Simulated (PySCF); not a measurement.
C5H10OSi

```csv
atom,x (Å),y (Å),z (Å)
C,-0.6064,-1.9370,0.1140
C,-0.1928,-0.6587,0.0751
O,-0.9980,0.4117,-0.1256
C,-2.3678,0.1941,-0.3028
C,1.2134,-0.2340,0.2335
C,1.5141,1.0680,1.0034
Si,1.9369,1.1662,-0.7995
H,0.1223,-2.7267,0.2948
H,-1.6447,-2.2305,-0.0376
H,-2.8329,1.1790,-0.4378
H,-2.8155,-0.3015,0.5767
H,-2.5675,-0.4259,-1.1946
H,1.8913,-1.0672,0.4428
H,0.6279,1.6165,1.3387
H,2.3067,1.0149,1.7568
H,3.3584,1.0451,-1.2115
H,1.0680,1.9322,-1.7229
```

Geometry: PBE0-D3(BJ)/def2-SVP.

Theory: PBE0/pcSseg-1, SCF density, gas phase, non-relativistic (PySCF).

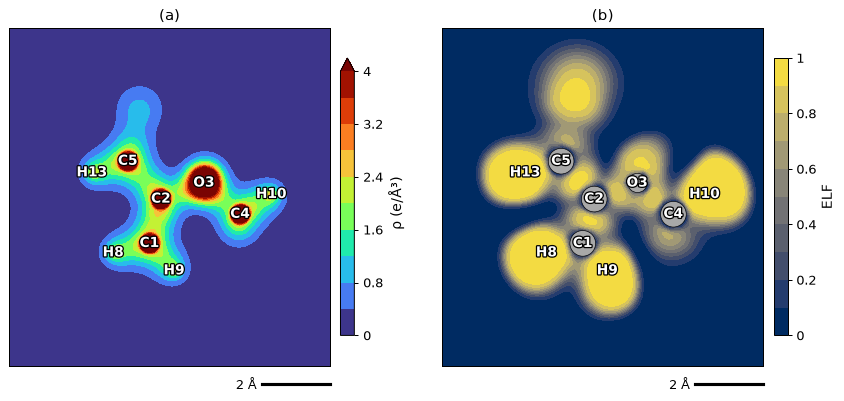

Figure 1. (a) electron density; (b) electron localisation function on the plane of atoms C2, O3 and C4. Grey discs cover the atomic cores in the ELF map.

### What does the map show?

The section cuts through C, O and H sites.
C–C (1.34 Å): the density is about 2.2 e/Å³ at the midpoint; the ELF peaks at about 0.95 between the atoms; a short, multiple covalent bond.
C–O (1.35 Å): ρ at the midpoint is about 2.3 e/Å³, with its minimum of 2 e/Å³ about 0.5 Å from C; the ELF peaks at about 0.90 between the atoms; a shared but strongly polarised pair.
C–H (1.09 Å): ρ is about 2 e/Å³ halfway; the ELF climbs to about 1 towards the hydrogen, as it does in any bond to H: an ordinary covalent bond to hydrogen.
C–O (1.40 Å): ρ is about 2.1 e/Å³ halfway, with its minimum of 1.8 e/Å³ about 0.5 Å from C; the ELF peaks at about 0.90 between the atoms, as expected for a shared but strongly polarised pair.
C–C (1.48 Å): ρ is about 1.8 e/Å³ halfway; the ELF peaks at about 0.95 between the atoms (a covalent bond).
The ELF also peaks beside O3, away from the bonds: lone-pair regions.

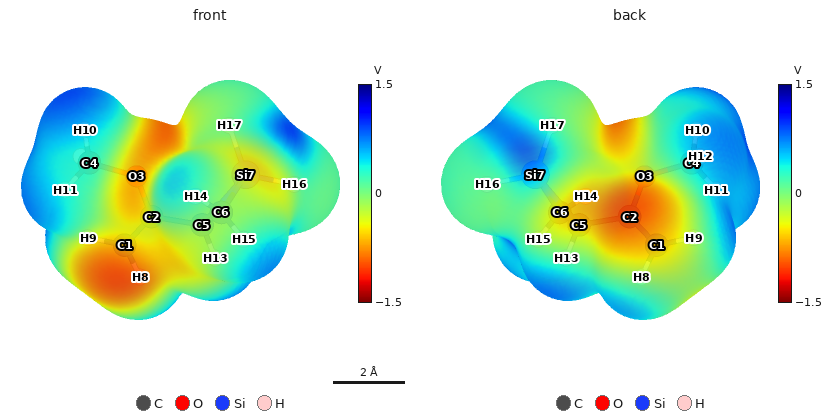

Figure 2. The electrostatic potential painted on the density surface at 0.002 e/bohr³, seen from the front and from behind; red is negative and blue positive.

### Where is the surface potential most negative and most positive?

The most negative region (about −1.0 V) lies over the π face of C1 and C2, the most positive (about +0.9 V) over C4, Si7 and H10.

Cost: the PBE0/pcSseg-1 NMR shielding run behind this (17 atoms in its input) took 40 s of wall time on one thread of Arm Neoverse V1, with a peak memory of 0.98 GiB. The host was shared with other jobs, which can slow a run.
